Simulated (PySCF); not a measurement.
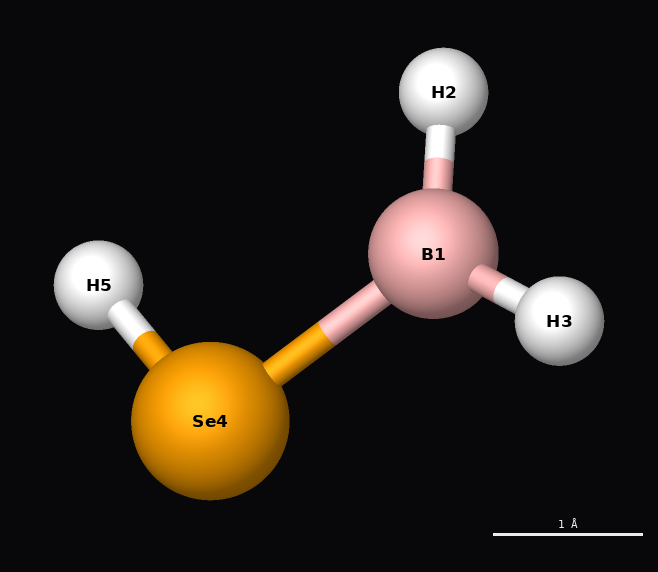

The view is orthographic, and the bar gives the scale. The geometry was computed by an optimisation with PBE0-D4/def2-TZVP. No frequency run is at hand to confirm it as a minimum.

Give an XYZ file in the frame of the picture: x to the right, y up, z towards the viewer, origin at the mean of the atomic positions.

```xyz
5
BH3Se
B    0.57   0.14   0.26
H    0.63   1.22  -0.23
H    1.41  -0.31   0.96
Se  -0.93  -0.98  -0.06
H   -1.68  -0.07  -0.93
```

Cost: the PBE0-D4/def2-TZVP relaxation behind this (5 atoms in its input) needed 6.2 s (wall time) on 4 threads of AMD EPYC 7R43. The host was shared, so the time is rough.
